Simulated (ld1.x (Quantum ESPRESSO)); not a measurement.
Ld1.x (Quantum ESPRESSO) 7.5 input:

```
 &input
   title='Md', zed=101., rel=2, dft='PZ', iswitch=3,
   config='[Rn] 5f13 6d0 7s1 7p0', rel_dist='average'
 /
 &inputp
   pseudotype=3, tm=.true., lloc=-1, rcloc=2.05,
   nlcc=.true., new_core_ps=.true., rcore=0.55,
   which_augfun='PSQ', rmatch_augfun_nc=.true.
 /
8
7S  1  0   1.00   0.00  2.50  3.45  0.0
7S  1  0   0.00  -0.25  2.50  3.45  0.0
7P  2  1   0.00   0.00  2.80  3.45  0.0
7P  2  1   0.00   1.00  2.80  3.45  0.0
6D  3  2   0.00   0.00  2.60  3.50  0.0
6D  3  2   0.00   0.05  2.60  3.50  0.0
5F  4  3  13.00   0.00  0.95  1.15  0.0
5F  4  3   0.00   0.55  0.95  1.15  0.0
 &test
   configts(1)='5f13 6d0 7s1 7p0'
 /
```

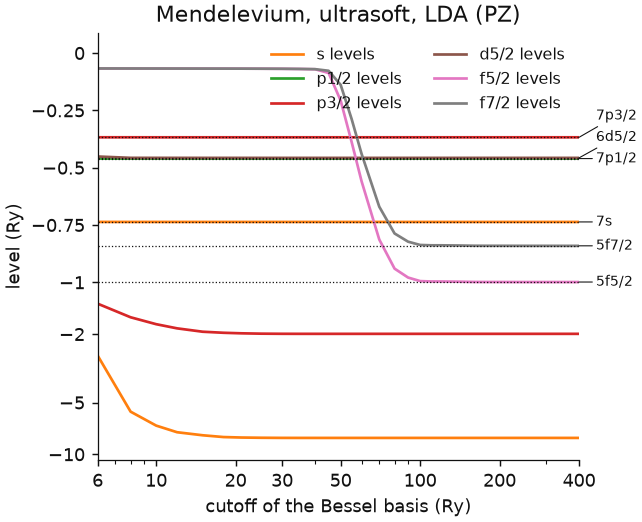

The pseudo-atom Hamiltonian at the reference potential is diagonalised in spherical Bessel functions (20 bohr box) up to the cutoff. Curves: the lowest levels of each channel that holds a bound state. Dotted lines: the all-electron valence levels.

Question: Check the spectrum for spurious states.

Answer: Ghost states below the valence levels: s at -109.3 eV, p3/2 at -27.1 eV (d3/2 not tested). A ghost is a curve that settles on no dotted line: a bound state with no counterpart among the valence levels. In Ry: s -8.03, p3/2 -1.99.

Question: From which cutoff on does the ghost show?

Answer: The lowest s curve lies clearly below the lowest valence level of its channel already at the lowest cutoff, 6 Ry, and ends at -8.03 Ry.

Question: Read the all-electron valence levels.

Answer: 7s: -0.74 Ry; 7p1/2: -0.46 Ry; 7p3/2: -0.37 Ry; 6d5/2: -0.46 Ry; 5f5/2: -1.00 Ry; 5f7/2: -0.84 Ry.

The potential isn't sound: its overlap operator has a negative eigenvalue, -0.019.

Time and hardware: the calculation behind this took 2.9 s of wall time on one thread (processor not recorded).
